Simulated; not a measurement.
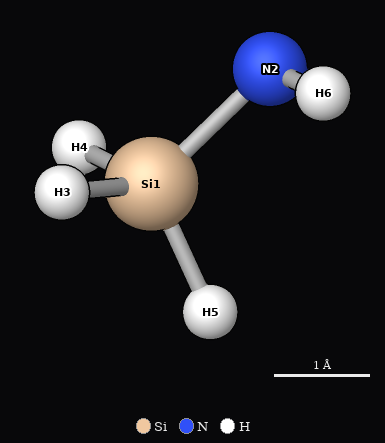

*The structure as given in the input (ball-and-stick view, seen at a tilt; atoms are numbered from 1 in the order of the input).*

Bond lengths as drawn: H–N 1.03 Å, H–Si 1.49 to 1.50 Å and N–Si 1.77 Å.

## SiNH₄: single-point calculation

- system: SiNH₄, multiplicity 2
- method: wB97M-V/def2-TZVPP, UKS

The geometry was optimised with PBE0/def2-SVP.

## Input file
```yaml
crystal:
  periodic: [false, false, false]
  atoms:
    - {symbol: Si, position_ang: [-0.428684, -0.324271, -0.392227]}
    - {symbol: "N", position_ang: [0.613987, 0.330656, 0.873859]}
    - {symbol: H, position_ang: [-0.078766, -1.758552, -0.657271]}
    - {symbol: H, position_ang: [-1.851236, -0.239249, 0.036570]}
    - {symbol: H, position_ang: [-0.249521, 0.443082, -1.668228]}
    - {symbol: H, position_ang: [1.602650, 0.310125, 0.587797]}
basis:
  gaussian: {orbitals: def2-TZVPP}
magnetization: {spin_polarized: true, initial_magnetization: 1}
hamiltonian: {xc: {name: wB97M-V}}
```

Run on 1 thread of AMD EPYC (Zen 5), 176 GiB of memory available, shared host.

Run as:
```bash
dft run input.yaml --threads 1 --pin off --max-ram 3480MiB --events-out events.jsonl --progress --plain --runs-dir runs
```

## The program's output
```
Functional definition: wB97M-V
  name "wB97M-V"
  parameter omega = 0.3/bohr
  parameter cx = 0.15
  parameter cx01 = 1.007
  parameter cx10 = 0.259
  parameter css00 = 0.443
  parameter css04 = -1.437
  parameter css10 = -4.535
  parameter css20 = -3.390
  parameter css43 = 4.278
  parameter cos00 = 1.000
  parameter cos10 = 1.358
  parameter cos20 = 2.924
  parameter cos21 = -8.812
  parameter cos60 = -1.390
  parameter cos61 = 9.142
  parameter b = 6.0
  parameter c = 0.01
  gx(w, u) = 1 - cx + cx01*u + cx10*w
  gss(w, u) = css00 + css04*u^4 + css10*w + css20*w^2 + css43*w^4*u^3
  gos(w, u) = cos00 + cos10*w + (cos20 + cos21*u)*w^2 + (cos60 + cos61*u)*w^6
  exchange = spin_sum(e_x_unif_sr(omega)*gx(b97_w, b97_u_x)) + cx*exact_x_sr(omega) + exact_x_lr(omega)
  correlation = spin_sum(e_c_pw_mod_same_spin*gss(b97_w, b97_u_same))
      + integral(e_c_pw_mod_opposite_spin*gos(b97_w_opposite, b97_u_opposite)) + vv10(b, c)
682 factors; their error is unknown
166 factors; integrals over basis functions are off by at most 1.4e-5 eV
mean field evaluation 1: about -9426.6443 eV, gradient 2.8e1 eV
mean field evaluation 2: about -9426.2368 eV, gradient 3.1e1 eV
mean field evaluation 4: about -9430.4268 eV, gradient 7.7e-1 eV
mean field evaluation 8: about -9430.4552 eV, gradient 3.4e-2 eV
mean field evaluation 16: about -9430.4552 eV, gradient 2.9e-4 eV
mean field -9430.45520198 eV, -346.5628364806 hartree, gradient 4.2e-5 eV, S^2 0.753685; 2 other end points of the search recorded, 0 dependent functions left out
reference -9430.45524451 eV, -346.5628380436 hartree; 13, 12 occupied and 116, 117 virtual orbitals, 682 factors
Total energy: -9430.45524451 eV, -346.5628380436 hartree
```

## Results in brief

- outcome: converged
- total energy: −346.562838 hartree
- basis functions: 129
- ⟨S²⟩: 0.754
- SCF solution under orbital rotations: stable
- wall time: 6.3 s
- peak memory: 0.33 GiB
